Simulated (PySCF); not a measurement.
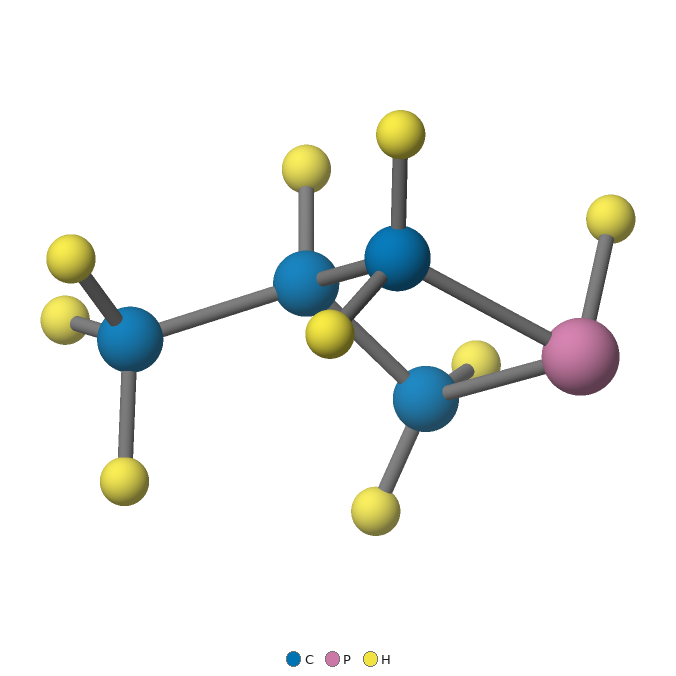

Geometry: a distorted geometry made from a computed GFN2-xTB structure, not a minimum. Level of theory: PBE0/def2-SVPD, gas phase (PySCF 2.14.0). Excitations: vertical, linear response.

Predict the main results.

The species is C4H9P (`CC1CPC1`).
- dipole moment: 1.36 D
- HOMO energy (Kohn–Sham orbital): −7.10 eV
- LUMO energy (Kohn–Sham orbital): 0.21 eV
- HOMO–LUMO gap: 7.31 eV
- mean static polarisability: 73.9 bohr³
- lowest vertical singlet excitation: 6.06 eV
- its oscillator strength: 0.029
- brightest of the 5 lowest singlets: 6.19 eV
- its oscillator strength: 0.04

Run time: the TDDFT PBE0/def2-SVPD run behind this (14 atoms in its input) needed 42 s of wall time on one thread (processor not recorded).
